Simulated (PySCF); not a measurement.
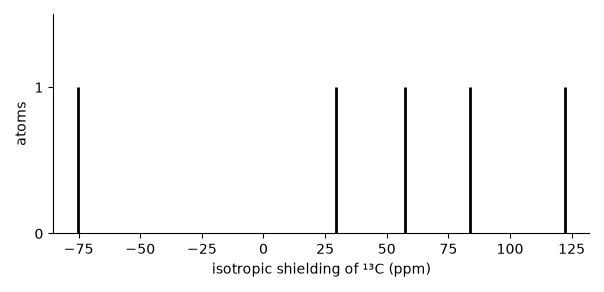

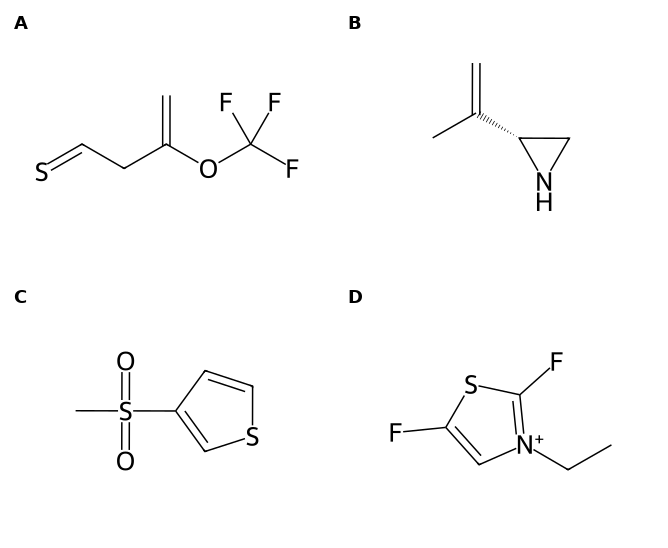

The sticks are computed shieldings of one of the molecules, for one fixed geometry (GFN2-xTB) with near-equal lines merged to their mean. Low shielding means a high chemical shift. Method: GIAO PBE0/pcSseg-1 NMR shielding, non-relativistic, gas phase (PySCF 2.14.0).

### Match the spectrum to a structure.

A, `C=C(CC=S)OC(F)(F)F`. Its 5 C atoms give lines at −75.4, 29.5, 57.2, 83.9, 122.3 ppm.

Timing: 4 timed runs behind this (PBE0/pcSseg-1 NMR shielding; inputs of 15 atoms) took 15 to 36 s of wall time each, on one thread (processor not recorded).
